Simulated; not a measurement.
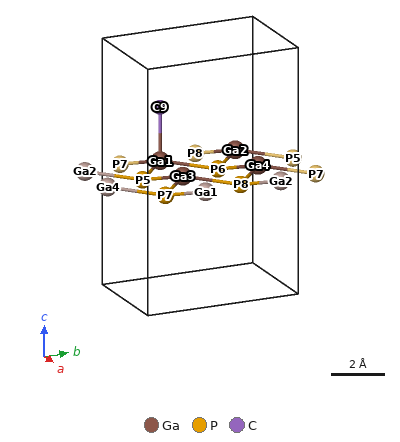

The input geometry (ball-and-stick view of the cell of the calculation, with the vacuum cut short, seen slightly off an axis; neighbours outside the cell are drawn fainter; atoms are numbered from 1 in the order of the input). Near neighbours in the crystal (not all of them lie inside the picture): Ga has 1 C at 2.04 Å and 3 P at 2.28 Å; Ga has 3 P at 2.28 Å; P has 3 Ga at 2.28 Å; C has 1 Ga at 2.04 Å.

**Single-point calculation, with input and output: Ga₄P₄C**

- system: Ga₄P₄C (slab, 9 atoms in the cell)
- method: DFT, PBE, dispersion d3bj, plane waves, PAW, PAW set soft_1, spin-polarised

Figures and captions count atoms from 1; the log counts them from 0 in places.

The input
```yaml
crystal:
  lattice:
    - [7.762415894, 0.0, 0.0]
    - [-3.881207947, 6.7224493589, 0.0]
    - [0.0, 0.0, 15.8968055074]
  atoms:
    - { symbol: Ga, position: [0.1666666667, 0.3333333333, 0.2765842172] }
    - { symbol: Ga, position: [0.1666666667, 0.8333333333, 0.2765842172] }
    - { symbol: Ga, position: [0.6666666667, 0.3333333333, 0.2765842172] }
    - { symbol: Ga, position: [0.6666666667, 0.8333333333, 0.2765842172] }
    - { symbol: P, position: [0.3333333333, 0.1666666667, 0.251622881] }
    - { symbol: P, position: [0.3333333333, 0.6666666667, 0.251622881] }
    - { symbol: P, position: [0.8333333333, 0.1666666667, 0.251622881] }
    - { symbol: P, position: [0.8333333333, 0.6666666667, 0.251622881] }
    - { symbol: C, position: [0.1666666667, 0.3333333333, 0.4052176992], spin: 2.0 }
basis:
  xc_grid: 1
kpoints:
  mp_grid: { grid: [6, 6, 1] }
hamiltonian:
  xc: pbe
  pseudopotentials: { kind: paw, paw: { folder: soft_1 } }
  dispersion: d3bj
scf:
  occupations: { method: gaussian, width: 0.05 }
  lower_state_search: light
output:
  forces: true
  eigenvalues: true
magnetization:
  spin_polarized: true
efield:
  axis: 3
  dipole_correction: true
  ramp_width: 0.04
```

Launch command:
```bash
dft run input.yaml --threads 2 --pin off --max-ram 6144MiB --backend cpu --events-out ev --progress --plain --runs-dir out
```

Log
```
Engine: dft, aarch64-unknown-linux-gnu
Pseudopotentials: kind: paw
Pseudopotential: Ga, paw, valence charge 13, recommended cutoff 420 eV (normal), [file]
Pseudopotential: P, paw, valence charge 5, recommended cutoff 420 eV (normal), [file]
Pseudopotential: C, paw, valence charge 4, recommended cutoff 420 eV (normal), [file]
Functional definition: PBE
  parameter kappa = 0.804
  parameter beta = 0.06672455060314922
  exchange = pbe_x(kappa = kappa, mu = beta*pi^2/3)
  correlation = pbe_c(beta = beta)
Crystal: 9 atoms, lattice volume = 829.534 Å³
Basis set: ecut = 420 eV, 16223 PW (Γ)
Bands: 48, of which v1, the nominal top of the filled ones, is band 38 counted from 1 (37 counted from 0)
Symmetry: 6 space group operations
k-points: 7 of 36 (time reversal used)
Non-local potential: Ga, projectors of the file, l = 0: 2, l = 1: 2, l = 2: 3, l = 3: 1
Non-local potential: P, projectors of the file, l = 0: 2, l = 1: 2, l = 2: 1
Non-local potential: C, projectors of the file, l = 0: 2, l = 1: 2, l = 2: 1
PAW form: soft (Blöchl's): semilocal exchange-correlation on the pseudo side does not see the compensation charge
PAW one-centre angular grid: Ga, 590 points (default); XC on 64 Gauss nodes
PAW one-centre angular grid: P, 110 points (default); XC on 64 Gauss nodes
PAW one-centre angular grid: C, 110 points (default); XC on 64 Gauss nodes
Initial density: superposition of atomic densities (neutral atoms: chi_scale 0, normalization atom)
Starting moments: Σ|m| = 2 μB on 1 of 9 sites
Initial wavefunctions: pseudopotential atomic-orbital guess
Functional: x = pbe(κ = 0.804, μ = 0.2195149727645171), c = pbe(β = 0.06672455060314922)
SCF iter   1: F=—  HF=-18401.738111 eV  |F-HF|=—  |Δ(HF+E_count)|=         —  Δρ=1.15e-2 (↑1.15e-2 ↓1.11e-2)  dr2=5.92e0  dr2_m=1.61e-2  M=2.000 μB ∫|m|=2.250 μB  β_m=1.00  ethr=3.10e-3  p=-0.000 e·Å  D=-3.63e-6 V/Å  ΔV_dip=0.00 eV  dr2_dipole=4.38e-3  V_vac-E_F(+/−)=6.69/6.69 eV  ⟨swp⟩=9.9  Hψ=3557  notcnv=0  defer=4
efield: sawtooth ramp at fractional position 0.8084 (placed from the atoms, in the widest stretch of the axis that holds none; the zero of the levels goes with the place), width 0.0400; the density the first Hamiltonian is built on has a dipole p = -0.000 e·Å; the dipole correction subtracts the counter field D = -3.63e-6 V/Å, which shifts the + side's vacuum level by +0.00 eV against the − side's; the planar-averaged density in the ramp window peaks in size at 4.1e-6 e/Å³
preconditioner: auto → LDOS  [metal: Δε(μ)=0.006 eV  Ē_g=12.453 eV  σ=0.050 eV  W_gap=0.06  n_scr=80 (ndim 8)  ℏωp=11.2 eV  f_vac=0.665  D(μ)=8.68/eV (n_scr^D=36)]
spin=Collinear: LDOS preconditioning applied to the charge; magnetization (m = ρ↑ − ρ↓) channel mixes plain (no charge-response kernel on spin).
SCF iter   2: F=—  HF=-18400.724892 eV  |F-HF|=—  |Δ(HF+E_count)|=    1.01e0  Δρ=7.79e-3 (↑7.79e-3 ↓7.21e-3)  dr2=2.39e0  dr2_m=7.11e-3  M=2.000 μB ∫|m|=2.289 μB  β_m=1.00  ethr=3.10e-3  p=0.007 e·Å  D=1.57e-3 V/Å  ΔV_dip=-0.02 eV  dr2_dipole=1.73e-3  V_vac-E_F(+/−)=6.31/6.33 eV  ⟨swp⟩=2.9  Hψ=1052  notcnv=0  defer=41  κ⁻¹=1.0e0(r=1)
SCF iter   3: F=—  HF=-18400.200575 eV  |F-HF|=—  |Δ(HF+E_count)|=   5.24e-1  Δρ=3.36e-3 (↑3.36e-3 ↓2.65e-3)  dr2=4.56e-1  dr2_m=3.72e-3  M=2.000 μB ∫|m|=2.314 μB  β_m=1.00  ethr=3.10e-3  p=0.005 e·Å  D=1.19e-3 V/Å  ΔV_dip=-0.02 eV  dr2_dipole=1.65e-2  V_vac-E_F(+/−)=5.78/5.80 eV  ⟨swp⟩=2.9  Hψ=953  notcnv=0  defer=41  κ⁻¹=1.5e-2(r=2)
SCF iter   4: F=—  HF=-18400.165775 eV  |F-HF|=—  |Δ(HF+E_count)|=   3.48e-2  Δρ=1.63e-3 (↑1.63e-3 ↓1.11e-3)  dr2=1.10e-1  dr2_m=1.04e-3  M=2.000 μB ∫|m|=2.293 μB  β_m=1.00  ethr=6.00e-4  p=-0.015 e·Å  D=-3.36e-3 V/Å  ΔV_dip=0.05 eV  dr2_dipole=4.91e-3  V_vac-E_F(+/−)=5.49/5.43 eV  ⟨swp⟩=2.8  Hψ=976  notcnv=0  defer=41  κ⁻¹=1.6e-3(r=3)
SCF iter   5: F=—  HF=-18400.165352 eV  |F-HF|=—  |Δ(HF+E_count)|=   4.22e-4  Δρ=8.84e-4 (↑8.84e-4 ↓7.52e-4)  dr2=2.71e-2  dr2_m=1.95e-4  M=2.000 μB ∫|m|=2.261 μB  β_m=1.00  ethr=1.45e-4  p=-0.026 e·Å  D=-5.62e-3 V/Å  ΔV_dip=0.09 eV  dr2_dipole=2.75e-4  V_vac-E_F(+/−)=5.35/5.26 eV  ⟨swp⟩=2.6  Hψ=932  notcnv=0  defer=37  κ⁻¹=4.7e-4(r=4)
SCF iter   6: F=—  HF=-18400.164607 eV  |F-HF|=—  |Δ(HF+E_count)|=   7.45e-4  Δρ=4.68e-4 (↑4.68e-4 ↓4.50e-4)  dr2=7.92e-3  dr2_m=4.70e-5  M=2.000 μB ∫|m|=2.245 μB  β_m=1.20  ethr=3.57e-5  p=-0.022 e·Å  D=-4.89e-3 V/Å  ΔV_dip=0.08 eV  dr2_dipole=2.34e-4  V_vac-E_F(+/−)=5.28/5.20 eV  ⟨swp⟩=2.6  Hψ=975  notcnv=0  defer=37
Mixer restart at iter 6: flushing history
spin-set hold released at iteration 6 (site moments contracting): the magnetisation degrees of freedom join the quasi-Newton model from the next iteration; the mixer history was flushed
SCF iter   7: F=—  HF=-18400.164170 eV  |F-HF|=—  |Δ(HF+E_count)|=   4.38e-4  Δρ=3.68e-4 (↑3.49e-4 ↓3.68e-4)  dr2=5.60e-3  dr2_m=3.15e-6  M=2.000 μB ∫|m|=2.241 μB  β_m=0.53  ethr=1.04e-5  p=-0.021 e·Å  D=-4.55e-3 V/Å  ΔV_dip=0.07 eV  dr2_dipole=2.05e-4  V_vac-E_F(+/−)=5.28/5.20 eV  ⟨swp⟩=1.0  Hψ=635  notcnv=0  defer=37
density mixer auto → msr1: a metal under ldos (density of states about μ 0.43 of a free-electron gas's, 80 screened modes)
SCF iter   8: F=—  HF=-18400.164204 eV  |F-HF|=—  |Δ(HF+E_count)|=   3.48e-5  Δρ=2.34e-4 (↑1.41e-4 ↓2.34e-4)  dr2=2.40e-3  dr2_m=4.89e-5  M=2.000 μB ∫|m|=2.234 μB  β_m=0.56  ethr=7.36e-6  p=-0.017 e·Å  D=-3.74e-3 V/Å  ΔV_dip=0.06 eV  dr2_dipole=1.67e-4  V_vac-E_F(+/−)=5.28/5.22 eV  ⟨swp⟩=1.0  Hψ=635  notcnv=0  defer=37
SCF iter   9: F=—  HF=-18400.164362 eV  |F-HF|=—  |Δ(HF+E_count)|=   1.58e-4  Δρ=1.73e-4 (↑7.60e-5 ↓1.73e-4)  dr2=1.17e-3  dr2_m=3.67e-5  M=2.000 μB ∫|m|=2.229 μB  β_m=0.72  ethr=3.16e-6  p=-0.016 e·Å  D=-3.41e-3 V/Å  ΔV_dip=0.05 eV  dr2_dipole=9.89e-5  V_vac-E_F(+/−)=5.28/5.22 eV  ⟨swp⟩=1.1  Hψ=636  notcnv=0  defer=37
SCF iter  10: F=—  HF=-18400.164516 eV  |F-HF|=—  |Δ(HF+E_count)|=   1.54e-4  Δρ=6.82e-5 (↑3.23e-5 ↓6.82e-5)  dr2=2.25e-4  dr2_m=4.74e-6  M=2.000 μB ∫|m|=2.224 μB  β_m=0.79  ethr=1.54e-6  p=-0.016 e·Å  D=-3.40e-3 V/Å  ΔV_dip=0.05 eV  dr2_dipole=2.30e-5  V_vac-E_F(+/−)=5.27/5.22 eV  ⟨swp⟩=1.7  Hψ=685  notcnv=0  defer=37
SCF iter  11: F=—  HF=-18400.164535 eV  |F-HF|=—  |Δ(HF+E_count)|=   1.87e-5  Δρ=2.16e-5 (↑2.16e-5 ↓1.90e-5)  dr2=6.33e-6  dr2_m=2.16e-6  M=2.000 μB ∫|m|=2.219 μB  β_m=0.86  ethr=2.96e-7  p=-0.016 e·Å  D=-3.56e-3 V/Å  ΔV_dip=0.06 eV  dr2_dipole=3.15e-7  V_vac-E_F(+/−)=5.27/5.22 eV  ⟨swp⟩=2.0  Hψ=761  notcnv=0  defer=37
SCF iter  12: F=—  HF=-18400.164575 eV  |F-HF|=—  |Δ(HF+E_count)|=   4.06e-5  Δρ=1.45e-5 (↑1.45e-5 ↓5.80e-6)  dr2=3.50e-6  dr2_m=4.79e-7  M=2.000 μB ∫|m|=2.217 μB  β_m=0.84  ethr=8.32e-9  p=-0.017 e·Å  D=-3.64e-3 V/Å  ΔV_dip=0.06 eV  dr2_dipole=2.08e-7  V_vac-E_F(+/−)=5.27/5.21 eV  ⟨swp⟩=3.2  Hψ=1229  notcnv=0  defer=37
SCF iter  13: F=—  HF=-18400.164577 eV  |F-HF|=—  |Δ(HF+E_count)|=   1.68e-6  Δρ=1.07e-5 (↑1.07e-5 ↓3.94e-6)  dr2=2.41e-6  dr2_m=2.03e-7  M=2.000 μB ∫|m|=2.217 μB  β_m=0.82  ethr=4.60e-9  p=-0.017 e·Å  D=-3.64e-3 V/Å  ΔV_dip=0.06 eV  dr2_dipole=1.57e-7  V_vac-E_F(+/−)=5.27/5.21 eV  ⟨swp⟩=2.1  Hψ=1141  notcnv=0  defer=37
SCF iter  14: F=—  HF=-18400.164577 eV  |F-HF|=—  |Δ(HF+E_count)|=   8.62e-8  Δρ=5.64e-6 (↑5.64e-6 ↓1.94e-6)  dr2=7.42e-7  dr2_m=5.57e-8  M=2.000 μB ∫|m|=2.216 μB  β_m=0.79  ethr=3.18e-9  p=-0.017 e·Å  D=-3.64e-3 V/Å  ΔV_dip=0.06 eV  dr2_dipole=4.10e-8  V_vac-E_F(+/−)=5.27/5.21 eV  ⟨swp⟩=2.6  Hψ=1215  notcnv=0  defer=37
SCF iter  15: F=—  HF=-18400.164577 eV  |F-HF|=—  |Δ(HF+E_count)|=   5.38e-8  Δρ=2.28e-6 (↑2.28e-6 ↓1.25e-6)  dr2=1.60e-7  dr2_m=1.03e-8  M=2.000 μB ∫|m|=2.216 μB  β_m=0.78  ethr=9.76e-10  p=-0.017 e·Å  D=-3.64e-3 V/Å  ΔV_dip=0.06 eV  dr2_dipole=9.28e-9  V_vac-E_F(+/−)=5.27/5.21 eV  ⟨swp⟩=2.1  Hψ=953  notcnv=0  defer=37
SCF iter  16: F=-18400.164577 eV  HF=-18400.164577 eV  |F-HF|=2.40e-9  |Δ(HF+E_count)|=   5.25e-8  Δρ=7.03e-7 (↑7.03e-7 ↓6.55e-7)  dr2=2.55e-8  dr2_m=9.40e-10  M=2.000 μB ∫|m|=2.216 μB  ethr=1.32e-10  p=-0.017 e·Å  D=-3.64e-3 V/Å  ΔV_dip=0.06 eV  dr2_dipole=2.74e-12  V_vac-E_F(+/−)=5.27/5.21 eV  ⟨swp⟩=16.2  Hψ=3142  notcnv=0
SCF 1 converged in 16 iterations: F = -18400.164577 eV  dr2 = 2.55e-8
  greatest PAW one-centre occupation: 0.995 electrons in one spin orbital (limit 2), on the Ga atom at site 0 (counted from 0), in its partial waves of l = 2
```

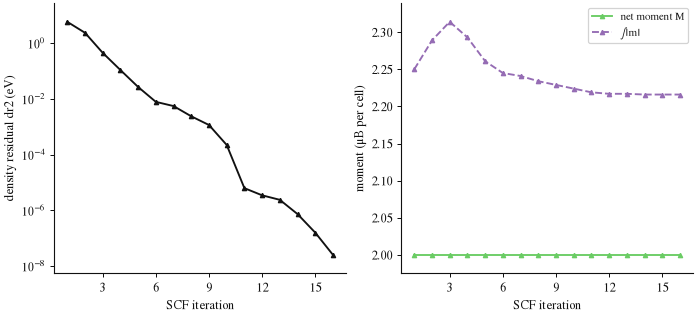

Convergence of the self-consistent field: density residual dr2 and magnetic moment against the SCF iteration. The residual falls at every step. The net moment stays at 2.0 μB per cell.

```
SCF converged after 16 iterations
Magnetization: 2.0000 μB (39.0000 up, 37.0000 down)
Absolute magnetization: 2.2178 μB (∫|ρ↑−ρ↓|, with the PAW one-centre terms)
Spin contamination: 0.1672 ħ² per cell (⟨S²⟩ above its minimum at these occupations)
Per-site moments (μB) at R_I (Å): [(0.02851130849753965, 0.8435053461011259), (0.004395949784079908, 0.9387174130406175), (0.004395949784079984, 0.9387174130406175), (0.004395949784079919, 0.9387174130406175), (-0.0017888467212438754, 0.9387174130406175), (-0.001788846721243895, 0.9387174130406175), (-0.001788846721243912, 0.9387174130406175), (0.005599976729082826, 0.9387174130406175), (1.1333952807978627, 0.8435053461011259)]
Free energy (F): -18400.164577 eV
Harris-Foulkes:  -18400.164577 eV  (|F-HF|=2.40e-9)
Internal energy: -18400.154098 eV  (E = F + TS)
E sigma→0 (E₀):  -18400.159338 eV
Entropy (-TS):   -0.010479 eV (-1.164 meV/atom)
Fermi energy:    -2.667897 eV
Dipole field:    D = -0.003637 V/Å  (p = -0.016672 e·Å, saw-weighted, corrected)
Work function:   Φ+ = 5.2721 eV   Φ− = 5.2143 eV
Levels:          The Fermi level and band energies are counted from a zero that moves with the ramp; work functions are not
--- Per-component energies (eV) ---
  E_band       = -970.399384
  E_kinetic    = 789.816327
  E_local      = -26117.072878  (includes V_loc(G=0)·N_el)
  E_nonlocal   = -216.885435
  E_hartree    = 13373.351903
  E_xc         = -583.496713
  E_vxc        = -513.923733  (∫ρ·V_xc dr)
  E_paw        = -10294.001058  (= ΣΔE_a)
  E_vpaw       = -1658.816154  (= ΣTr[D̂ρ^β])
  E_aug_tail   = -0.000839  (compensation charges beyond the density's cutoff)
  E_efield     = 0.000030  (sawtooth field / dipole correction)
  E_vefield    = -0.226816  (∫n·V_field dr)
  E_ewald      = 4649.314194
  E_disp       = -1.179628  (pairwise vdW)
  E_smearing   = -0.010479  (= −TS)
  E_closure    = -0.000000  (closes the sum)
  Σ components = -18400.164577   (vs F -18400.164577, Δ=0.00e0)
--- Forces (eV/Å), atoms counted from 1 ---
  atom   1  Ga     0.00000000     0.00000000     0.56732171
  atom   2  Ga     0.02695473     0.01556232     0.02777811
  atom   3  Ga    -0.00000000    -0.03112465     0.02777811
  atom   4  Ga    -0.02695473     0.01556232     0.02777811
  atom   5  P      0.29117245    -0.16810849    -0.20800758
  atom   6  P     -0.00000000     0.33621698    -0.20800758
  atom   7  P     -0.29117245    -0.16810849    -0.20800758
  atom   8  P      0.00000000     0.00000000    -0.02781177
  atom   9  C      0.00000000     0.00000000     0.00143889
  max |Σ_I F_I| component: 2.60e-4 eV/Å
--- Band table (eV; the first three rows and the last of 14) ---
  k-point 0 ↑: bands = ["-17.6605", "-17.6230", "-17.6230", "-17.6185", "-17.5507", "-17.5507", "-17.5311", "-17.5311", "-17.5200", "-17.5021", "-17.4900", "-17.4900", "-17.4725", "-17.4725", "-17.4525", "-17.4281", "-17.3229", "-17.3229", "-17.2218", "-17.2218", "-14.3761", "-12.8365", "-12.5133", "-12.5133", "-11.9730", "-9.3443", "-9.3443", "-8.9626", "-5.4380", "-5.1647", "-5.1647", "-5.0856", "-4.2463", "-4.0122", "-4.0122", "-3.6088", "-3.6088", "-3.0283", "-2.6858", "-2.6858", "-1.3752", "-1.0558", "-1.0558", "-0.5735", "-0.3244", "-0.3244", "0.8064", "1.7512"]
  k-point 1 ↑: bands = ["-17.6572", "-17.6233", "-17.6198", "-17.6159", "-17.5519", "-17.5516", "-17.5327", "-17.5304", "-17.5208", "-17.5005", "-17.4902", "-17.4892", "-17.4742", "-17.4720", "-17.4548", "-17.4290", "-17.3243", "-17.3238", "-17.2219", "-17.2219", "-14.3091", "-12.9576", "-12.6193", "-12.5297", "-11.9337", "-9.2404", "-9.1079", "-8.7792", "-5.4747", "-5.4339", "-5.4219", "-5.0630", "-4.4172", "-4.2120", "-4.0362", "-3.9506", "-3.7125", "-3.0928", "-2.6689", "-2.6682", "-0.8990", "-0.8360", "-0.8337", "-0.2585", "-0.0281", "0.0093", "0.8857", "1.6778"]
  k-point 2 ↑: bands = ["-17.6496", "-17.6240", "-17.6127", "-17.6109", "-17.5545", "-17.5542", "-17.5364", "-17.5288", "-17.5225", "-17.4966", "-17.4904", "-17.4873", "-17.4784", "-17.4709", "-17.4600", "-17.4309", "-17.3272", "-17.3255", "-17.2222", "-17.2222", "-14.1180", "-13.3061", "-12.7214", "-12.5611", "-11.8797", "-9.0038", "-8.7989", "-8.0523", "-6.0132", "-5.9929", "-5.8371", "-4.9854", "-4.8659", "-4.5201", "-4.2117", "-3.9566", "-3.8691", "-3.1281", "-2.6908", "-2.6346", "-0.6267", "-0.5912", "-0.3133", "0.2364", "0.9164", "1.0615", "1.0658", "2.0207"]
  k-point 6 ↓: bands = ["-17.6382", "-17.6239", "-17.6097", "-17.5987", "-17.5585", "-17.5466", "-17.5417", "-17.5243", "-17.5220", "-17.4902", "-17.4873", "-17.4809", "-17.4807", "-17.4662", "-17.4655", "-17.3400", "-17.3212", "-17.3182", "-17.1948", "-17.1947", "-13.5511", "-13.3855", "-13.3654", "-12.1476", "-10.3786", "-8.9261", "-7.3836", "-7.3770", "-6.9717", "-6.7731", "-5.1560", "-5.1043", "-5.0973", "-4.5422", "-4.4627", "-4.1455", "-3.2791", "-1.9646", "-0.9651", "-0.7612", "-0.4250", "0.3168", "0.3370", "1.3460", "1.3536", "1.4141", "1.9268", "1.9635"]
```

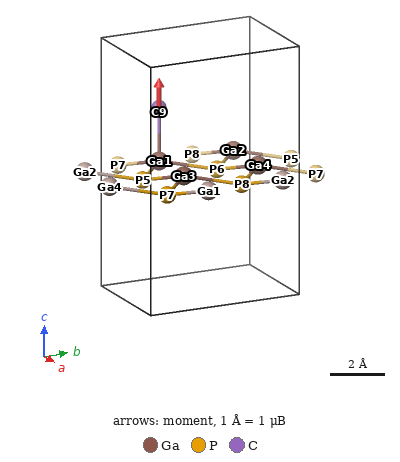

Magnetic moments of the sites as red arrows (ball-and-stick view of the cell of the calculation, with the vacuum cut short, seen slightly off an axis; neighbours outside the cell are drawn fainter; atoms are numbered from 1 in the order of the input); small moments hardly show. The run is collinear, so the axis drawn is arbitrary. Site moments: C9 (1.13 μB). They are counted near the atoms and needn't add up to the moment of the cell.

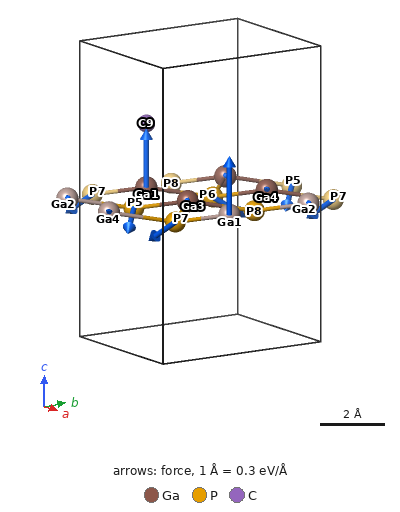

Forces on the atoms as blue arrows (ball-and-stick view of the cell of the calculation, with the vacuum cut short, seen slightly off an axis; neighbours outside the cell are drawn fainter; atoms are numbered from 1 in the order of the input); the smallest are left out. The largest act on Ga1 (0.57 eV/Å); P5, P6, P7 (0.40 eV/Å). The geometry is not a stationary point of this energy.

Key numbers

- outcome: converged
- electrons treated: 76
- free energy: −18400.1646 eV
- Fermi energy: −2.668 eV
- gap on the k-point mesh: none (metallic)
- net moment of the cell: 2.00 μB
- integrated absolute moment: 2.22 μB
- largest force (length of the vector): 0.567 eV/Å
- hardware: 2 threads of Arm Neoverse N1, 24 GiB of memory available, shared host
- wall time: 50 s (CPU time 98 s)
- peak memory: 1.1 GiB

Settings chosen away from the usual ones: scf.lower_state_search set to light; basis.xc_grid set to 1; basis.ecutwfc removed.
